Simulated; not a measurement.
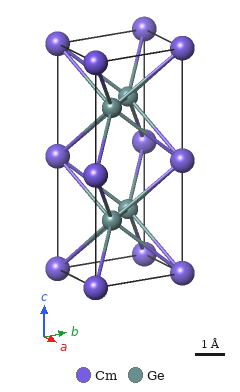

Starting structure of solid CmGe$_{2}$ (built on the AlB2 type). The picture is a ball-and-stick view of the cell of the calculation, seen slightly off an axis.

The calculation used an electronic-structure code, DFT PBE+U, scalar-relativistic, plane waves, PAW.

Input
```yaml
crystal:
  lattice:
    - [4.4584495445, 0.0, 0.0]
    - [-2.2292247722, 3.861130567, 0.0]
    - [0.0, 0.0, 7.9459986932]
  atoms:
    - { symbol: Cm, position: [1.0, 1.0, 0.0], spin: 7.74 }
    - { symbol: Ge, position: [0.3333333333, 0.6666666667, 0.25] }
    - { symbol: Ge, position: [0.6666666667, 0.3333333333, 0.25] }
    - { symbol: Cm, position: [1.0, 1.0, 0.5], spin: -7.74 }
    - { symbol: Ge, position: [0.3333333333, 0.6666666667, 0.75] }
    - { symbol: Ge, position: [0.6666666667, 0.3333333333, 0.75] }
basis:
  ecutwfc: 420
  ecutrho_ratio: 4
kpoints:
  mp_grid: { grid: [10, 10, 4] }
hamiltonian:
  xc: pbe
  hubbard: { sites: [{ species: Cm, l: f, u_eff: 4.0 }] }
scf:
  occupations: { method: gaussian, width: 0.05 }
  lower_state_search: "off"
output:
  forces: true
  stress: true
  eigenvalues: true
  populations: true
magnetization:
  spin_polarized: true
relax:
  f_tol: 0.01
  max_steps: 40
  cell: { stress_tol: 0.1, fix: [volume] }
checkpoint:
  read: start.run
  write: ck
  compress: false
  write_wavefunctions: false
  write_every: 100000
```

Question: What does the optimiser find from here?

Answer: Over 1 accepted move (2 points after the start) the energy falls by 0.1 meV per atom. All forces vanish by symmetry, so only the cell relaxes. Pressure: −0.27 GPa at the start and −0.23 GPa at the end. At 1 point the geometry stayed and the basis and grid were re-selected for the new cell (energy shift of less than 0.05 meV per atom at most each time). No atom moves by more than 0.005 Å relative to the cell. The drawn cell changes at constant volume: a = b 4.458 → 4.448 Å (−0.2 %), c 7.946 → 7.982 Å (+0.4 %). Some distances before and after: Ge2–Ge3 2.574 → 2.568 Å. The space group stays P6/mmm (No. 191). The run may lie on a higher electronic state than the lowest, so the end point isn't shown to be the ground-state structure. The run took roughly 60 core-seconds on a shared host.

The structure at the end:

```xyz
6
Lattice="4.4485 0.0000 0.0000 -2.2242 3.8525 0.0000 0.0000 0.0000 7.9817" Properties=species:S:1:pos:R:3 pbc="T T T"
Cm    4.4485    0.0000    7.9817
Ge    0.0000    2.5683    1.9954
Ge    2.2242    1.2842    1.9954
Cm    4.4485    0.0000    3.9909
Ge    0.0000    2.5683    5.9863
Ge    2.2242    1.2842    5.9863
```
